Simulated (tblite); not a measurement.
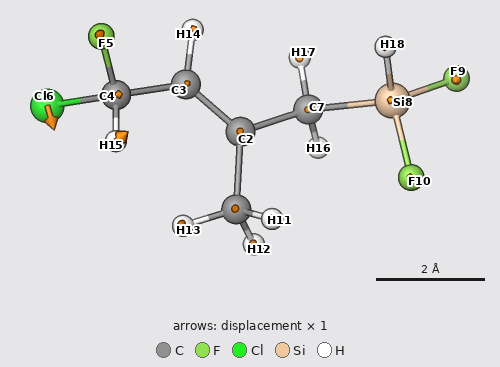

A relaxation of C₅H₈ClF₃Si. The starting structure is drawn; orange arrows show the displacements, at their true length. The two geometries are superimposed by the best rigid fit.

Style: ball-and-stick. Shown at a tilt.

Method: GFN2-xTB geometry optimisation, gas phase in tblite. 

### Describe the change and its energy.

The largest move after the best rigid fit is that of the Cl atom, 0.53 Å. By element the largest moves are Cl 0.53 Å, H 0.40 Å, F 0.21 Å, C 0.15 Å, Si 0.14 Å. Some distances before and after: H–Si 1.477 → 1.441 Å, C–Cl 1.778 → 1.812 Å, C–C 1.359 → 1.331 Å, C–C 1.524 → 1.498 Å. Bond angles that change, for instance: F–Si–F 108.4° → 102.0°, C–Si–H 112.1° → 118.3°, C–C–Si 117.3° → 112.6°. Groups turn about C–C by about 20°. After 87 geometry steps the energy has fallen by 0.181 eV. The run took 1.4 s on 1 thread of Arm Neoverse N1 (shared host).
